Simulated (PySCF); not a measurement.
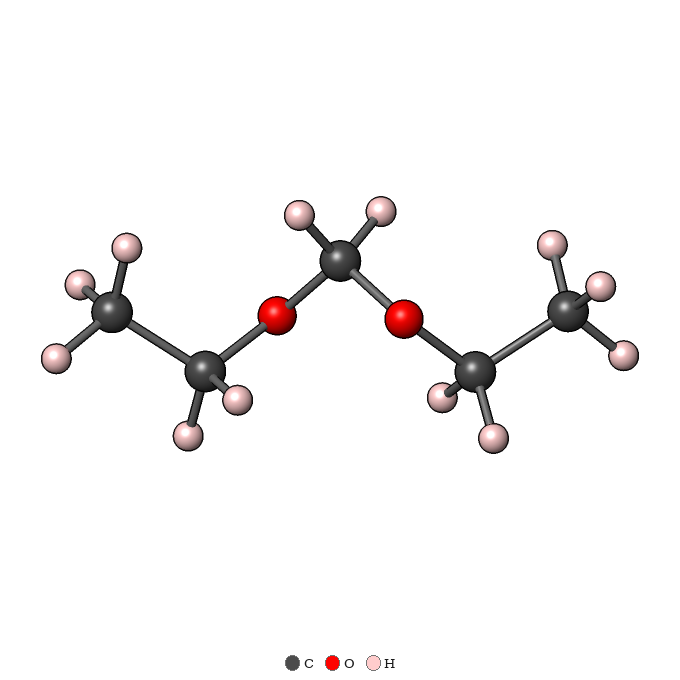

Figure drawn from computed geometries.

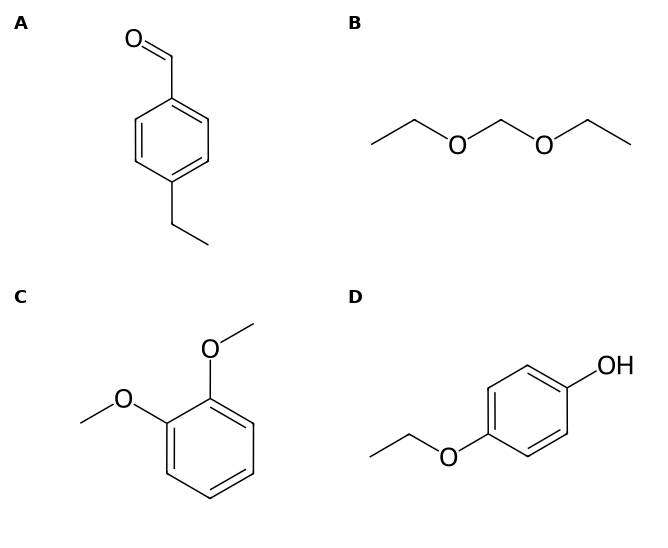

### Which structural formula matches the 3D model?

B, `CCOCOCC`.

Run times: 4 timed runs behind this (inputs of 19 to 20 atoms) took 54 s to 3.2 min of wall time each, on one thread (processor not recorded).
